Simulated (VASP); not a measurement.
**Ge: geometry relaxation (part 1 of 2)**

Ge (Fd-3m, 2 atoms in the cell), computed with Kohn-Sham DFT of a periodic cell, LDA, VASP PAW LDA potentials, recommended, no spin polarisation (VASP 6.6.1).

The structure was built on a prototype by a generator; it need not be a known phase.

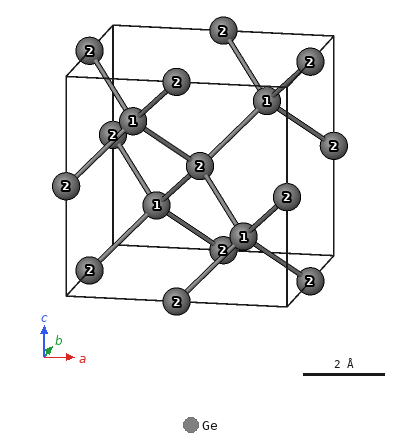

The structure as given in the input (ball-and-stick view of the cell 4 times as large as that of the calculation, set on its symmetry axes, seen slightly off an axis; atoms are numbered from 1 in the order of the input).

**INCAR**
```
SYSTEM = Ge
PREC = Accurate
ENCUT = 600
EDIFF = 1E-7
ISMEAR = 0
SIGMA = 0.03
LREAL = .FALSE.
LASPH = .TRUE.
NELM = 80
ALGO = Normal
ISIF = 3
LWAVE = .FALSE.
LCHARG = .FALSE.
IBRION = 2
NSW = 90
EDIFFG = -0.005
```

**KPOINTS**
```
regular mesh
0
G
  10 10 10
  0 0 0
```

**POSCAR**
```
Ge                                      
1.0
    0.0000000000      2.8133874791      2.8133874791
    2.8133874791     -0.0000000000      2.8133874791
    2.8133874791      2.8133874791      0.0000000000
  Ge            
     2
Direct
     0.7500000000000000    0.7500000000000000    0.7500000000000000
     0.5000000000000000    0.5000000000000000    0.5000000000000000
```

Hardware: 1 thread of Intel Xeon (Granite Rapids), 64 GiB of memory available, shared host.

Run as:
```bash
cat potpaw_LDA.64/Ge_d/POTCAR > POTCAR
mpirun -np 1 vasp_std > vasp.out
```

**OSZICAR**
```
N       E                     dE             d eps       ncg     rms          rms(c)
DAV:   1     0.173167247689E+03    0.17317E+03   -0.16812E+04  1772   0.458E+03
DAV:   2     0.113514368044E+02   -0.16182E+03   -0.15881E+03  1692   0.569E+02
DAV:   3    -0.989220498545E+01   -0.21244E+02   -0.21049E+02  1844   0.153E+02
DAV:   4    -0.105605862028E+02   -0.66838E+00   -0.66716E+00  1962   0.310E+01
DAV:   5    -0.105708543082E+02   -0.10268E-01   -0.10266E-01  1874   0.396E+00    0.335E+00
DAV:   6    -0.104490727068E+02    0.12178E+00   -0.47067E-02  1786   0.190E+00    0.193E+00
DAV:   7    -0.103879643847E+02    0.61108E-01   -0.95135E-02  1782   0.235E+00    0.139E-01
DAV:   8    -0.103886771889E+02   -0.71280E-03   -0.58219E-03  1868   0.100E+00    0.424E-02
DAV:   9    -0.103887028945E+02   -0.25706E-04   -0.10718E-04  2096   0.128E-01    0.147E-02
DAV:  10    -0.103886993769E+02    0.35176E-05   -0.12606E-05  2178   0.601E-02    0.415E-03
DAV:  11    -0.103886990689E+02    0.30797E-06   -0.15890E-06  1870   0.988E-03    0.196E-03
DAV:  12    -0.103886990874E+02   -0.18498E-07   -0.37321E-08  1198   0.232E-03
   1 F= -.10388699E+02 E0= -.10388672E+02  d E =-.103887E+02
       N       E                     dE             d eps       ncg     rms          rms(c)
DAV:   1    -0.103891340873E+02   -0.43502E-03   -0.60295E-03  2236   0.164E+00    0.122E-01
DAV:   2    -0.103888106263E+02    0.32346E-03   -0.45580E-04  2198   0.456E-01    0.602E-02
DAV:   3    -0.103887084976E+02    0.10213E-03   -0.16835E-04  2226   0.244E-01    0.148E-02
DAV:   4    -0.103887011657E+02    0.73319E-05   -0.20059E-05  2174   0.948E-02    0.316E-03
DAV:   5    -0.103887009959E+02    0.16979E-06   -0.16124E-06  1918   0.258E-02    0.228E-03
DAV:   6    -0.103887009826E+02    0.13264E-07   -0.10315E-07   942   0.712E-03
   2 F= -.10388701E+02 E0= -.10388676E+02  d E =-.189523E-05
```

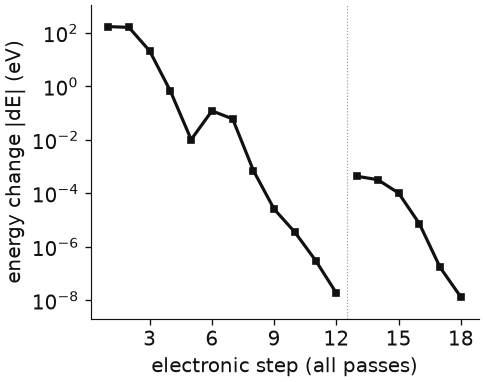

Convergence of the self-consistent field: energy change |dE| against the electronic step. Each stretch between dotted lines is the SCF of one geometry step of a relaxation. The 2 ionic steps take 6 to 12 electronic steps each. The density is held fixed in the first few steps, and dE rises again when its update begins.

**Parts of OUTCAR**
```
SYSTEM = Ge
   PREC = Accurate
   ENCUT = 600
   EDIFF = 1E-7
   ISMEAR = 0
   LREAL = .FALSE.
   LASPH = .TRUE.
   NELM = 80
   ISIF = 3
   IBRION = 2
   NSW = 90
   EDIFFG = -0.005

 ion  position               nearest neighbor table
   1  0.750  0.750  0.750-   2 2.44   2 2.44   2 2.44   2 2.44
   2  0.500  0.500  0.500-   1 2.44   1 2.44   1 2.44   1 2.44

  LATTYP: Found a face centered cubic cell.
 ALAT       =     5.6267749582

  Lattice vectors:

 A1 = (   0.0000000000,   2.8133874791,   2.8133874791)
 A2 = (   2.8133874791,   0.0000000000,   2.8133874791)
 A3 = (   2.8133874791,   2.8133874791,   0.0000000000)

Analysis of symmetry for initial positions (statically):
=====================================================================
 Subroutine PRICEL returns:
 Original cell was already a primitive cell.

 Routine SETGRP: Setting up the symmetry group for a
 face centered cubic supercell.

 Subroutine GETGRP returns: Found 48 space group operations
 (whereof 24 operations were pure point group operations)
 out of a pool of 48 trial point group operations.

The static configuration has the point symmetry T_d .
 The point group associated with its full space group is O_h .

Analysis of symmetry for dynamics (positions and initial velocities):
=====================================================================
 Subroutine PRICEL returns:
 Original cell was already a primitive cell.

 Routine SETGRP: Setting up the symmetry group for a
 face centered cubic supercell.

 Subroutine GETGRP returns: Found 48 space group operations
 (whereof 24 operations were pure point group operations)
 out of a pool of 48 trial point group operations.

The dynamic configuration has the point symmetry T_d .
 The point group associated with its full space group is O_h .

 Subroutine INISYM returns: Found 48 space group operations
 (whereof 24 operations are pure point group operations),
 and found     1 'primitive' translations

----------------------------------------------------------------------------------------

                                     Primitive cell

  volume of cell :      44.5368

  direct lattice vectors                    reciprocal lattice vectors
     0.000000000  2.813387479  2.813387479    -0.177721698  0.177721698  0.177721698
     2.813387479  0.000000000  2.813387479     0.177721698 -0.177721698  0.177721698
     2.813387479  2.813387479  0.000000000     0.177721698  0.177721698 -0.177721698

  length of vectors
     3.978730729  3.978730729  3.978730729     0.307823011  0.307823011  0.307823011

  position of ions in fractional coordinates (direct lattice)
     0.750000000  0.750000000  0.750000000
     0.500000000  0.500000000  0.500000000

  ion indices of the primitive-cell ions
   primitive index   ion index
                 1           1
                 2           2

----------------------------------------------------------------------------------------

 KPOINTS: regular mesh

Automatic generation of k-mesh.
 Grid dimensions read from file:
 generate k-points for:   10   10   10

 Generating k-lattice:

  Cartesian coordinates                     Fractional coordinates (reciprocal lattice)
    -0.017772170  0.017772170  0.017772170     0.100000000  0.000000000  0.000000000
     0.017772170 -0.017772170  0.017772170     0.000000000  0.100000000  0.000000000
     0.017772170  0.017772170 -0.017772170     0.000000000  0.000000000  0.100000000

  Length of vectors
     0.030782301  0.030782301  0.030782301

  Shift w.r.t. Gamma in fractional coordinates (k-lattice)
     0.000000000  0.000000000  0.000000000

 Subroutine IBZKPT returns following result:
 ===========================================

 Found     47 irreducible k-points:

 Following reciprocal coordinates:
            Coordinates               Weight
  0.000000  0.000000  0.000000      1.000000
  0.100000  0.000000  0.000000      8.000000
  0.200000  0.000000  0.000000      8.000000
  0.300000  0.000000  0.000000      8.000000
  0.400000  0.000000  0.000000      8.000000
  0.500000  0.000000  0.000000      4.000000
  0.100000  0.100000  0.000000      6.000000
  0.200000  0.100000  0.000000     24.000000
  0.300000  0.100000  0.000000     24.000000
  0.400000  0.100000  0.000000     24.000000
  0.500000  0.100000  0.000000     24.000000
 -0.400000  0.100000  0.000000     24.000000
 -0.300000  0.100000  0.000000     24.000000
 -0.200000  0.100000  0.000000     24.000000
 -0.100000  0.100000  0.000000     12.000000
  0.200000  0.200000  0.000000      6.000000
  0.300000  0.200000  0.000000     24.000000
  0.400000  0.200000  0.000000     24.000000
  0.500000  0.200000  0.000000     24.000000
 -0.400000  0.200000  0.000000     24.000000
 -0.300000  0.200000  0.000000     24.000000
 -0.200000  0.200000  0.000000     12.000000
  0.300000  0.300000  0.000000      6.000000
  0.400000  0.300000  0.000000     24.000000
 [... further k-points ...]
   k-points           NKPTS =     47   k-points in BZ     NKDIM =     47   number of bands    NBANDS=     18
   number of dos      NEDOS =    301   number of ions     NIONS =      2
   total plane-waves  NPLWV =  32768
   dimension x,y,z NGX =    32 NGY =   32 NGZ =   32
   dimension x,y,z NGXF=    64 NGYF=   64 NGZF=   64
   ions per type =               2
   NGX,Y,Z   is equivalent  to a cutoff of  13.37, 13.37, 13.37 a.u.
   NGXF,Y,Z  is equivalent  to a cutoff of  26.74, 26.74, 26.74 a.u.
 SYSTEM =  Ge
   PREC   = accura    normal or accurate (medium, high low for compatibility)
   ISTART =      0    job   : 0-new  1-cont  2-samecut
   ICHARG =      2    charge: 1-file 2-atom 10-const
   ISPIN  =      1    spin polarized calculation?
   LNONCOLLINEAR =      F non collinear calculations
   LSORBIT =      F    spin-orbit coupling
   LASPH  =      T    aspherical Exc in radial PAW
   ENCUT  =  600.0 eV  44.10 Ry    6.64 a.u.   7.95  7.95  7.95*2*pi/ulx,y,z
   NELM   =     80;   NELMIN=  2; NELMDL= -5     # of ELM steps
   EDIFF  = 0.1E-06   stopping-criterion for ELM
   LREAL  =      F    real-space projection
   EDIFFG = -.5E-02   stopping-criterion for IOM
   NSW    =     90    number of steps for IOM
   IBRION =      2    ionic relax: 0-MD 1-quasi-New 2-CG
   NFREE  =      1    steps in history (QN), initial steepest desc. (CG)
   ISIF   =      3    stress and relaxation
   ISYM   =      2    0-nonsym 1-usesym 2-fastsym
   POTIM  = 0.5000    time-step for ionic-motion
   TEBEG  =    0.0;   TEEND  =   0.0 temperature during run
   PSTRESS=    0.0 pullay stress
   NELECT =      28.0000    total number of electrons
   NUPDOWN=      -1.0000    fix difference up-down
   EMIN   =  10.00;   EMAX   =-10.00  energy-range for DOS
   EFERMI =   0.00;   METHOD = LEGACY
   ISMEAR =     0;   SIGMA  =   0.03  broadening in eV -4-tet -1-fermi 0-gaus
   EFERMI_NEDOS =   21; number of points for ismear=-14 and -15
   IALGO  =     38    algorithm
   IMIX   =      4    mixing-type and parameters
     AMIX     =   0.40;   BMIX     =  1.00
     AMIX_MAG =   1.60;   BMIX_MAG =  1.00
  volume/ion in A,a.u.               =      22.27       150.27
  Fermi-wavevector in a.u.,A,eV,Ry     =   1.402452  2.650250 26.760907  1.966871
  Thomas-Fermi vector in A             =   2.525212
   LORBIT       =      0    0 simple, 1 ext, 2 COOP (PROOUT), +10 PAW based schemes
   GGA     = CA    functional components
   LHFCALC =     F    Hartree Fock is set to
   AEXX    =    0.0000 exact exchange contribution
   IVDW    =     0    specifies the selected vdW correction
   LEPSILON=     F    determine dielectric tensor
   LRPA    =     F    only Hartree local field effects (RPA)
 conjugate gradient relaxation of ions
 non-spin polarized calculation
 Gauss-broadening in eV      SIGMA  =   0.03
  energy-cutoff  :      600.00
  volume of cell :       44.54
 maximum number of plane-waves:      1524
   NGX = 15   NGY = 15   NGZ = 15

--------------------------------------- Ionic step        1  -------------------------------------------

 number of electron      27.9999996 magnetization
```

Run time: the LDA cell relaxation behind this (2 atoms in its input) took 17 s (wall time) on one MPI rank of Intel Xeon 6975P-C (Granite Rapids). The machine was shared, so the time is rough.
